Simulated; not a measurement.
## Single-point calculation of LaBi

System: LaBi (slab, 2 atoms in the cell).
Method: DFT, PBE, dispersion d3bj, plane waves, PAW.

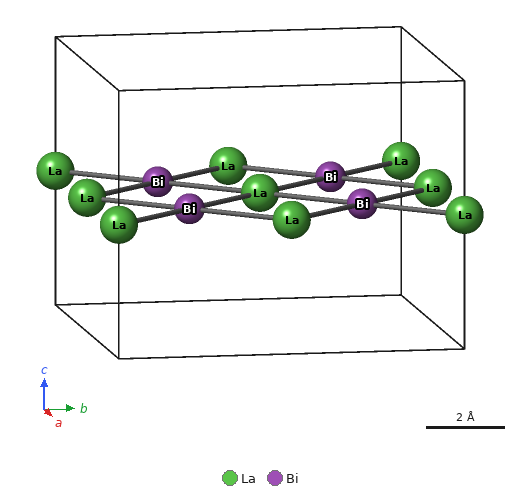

*The structure as given in the input (ball-and-stick view of the 2 × 2 repeat of the cell, with the vacuum cut short, seen slightly off an axis).*

Near neighbours in the crystal (not all of them lie inside the picture): La has 4 Bi at 3.20 Å; Bi has 4 La at 3.20 Å.

**Input**
```yaml
crystal:
  lattice:
    - [4.5296400505, 0.0, 0.0]
    - [0.0, 4.5296400505, 0.0]
    - [0.0, 0.0, 28.0]
  atoms:
    - { symbol: La, position: [0.0, 0.0, 0.5] }
    - { symbol: Bi, position: [0.5, 0.5, 0.5] }
  periodic: [true, true, false]
basis:
  ecutwfc: 420
  ecutrho_ratio: 0
kpoints:
  mp_grid: { grid: [10, 10, 1] }
hamiltonian:
  xc: pbe
  dispersion: d3bj
scf:
  occupations: { method: gaussian, width: 0.1 }
  max_iter: 80
output:
  forces: true
  eigenvalues: true
  stress: true
```

Machine: 2 threads of Arm Neoverse V2, 24 GiB of memory available, shared host.

Run as:
```bash
dft run input.yaml --threads 2 --pin off --max-ram 5632MiB --backend cpu --events-out ev --progress --plain --runs-dir out
```

**Log**
```
Error: invalid value for `basis.ecutrho_ratio`: must be in [1, 1024]; got 0
```

**Outcome**

```json
{"quantity": "outcome", "value": "refused by the program"}
```

This input holds a deliberate fault: a density cutoff under the waves' (`basis.ecutrho_ratio`). The density grid cannot represent the products of the waves. The program refused the input: “invalid value for `basis.ecutrho_ratio`: must be in [1, 1024]; got 0”
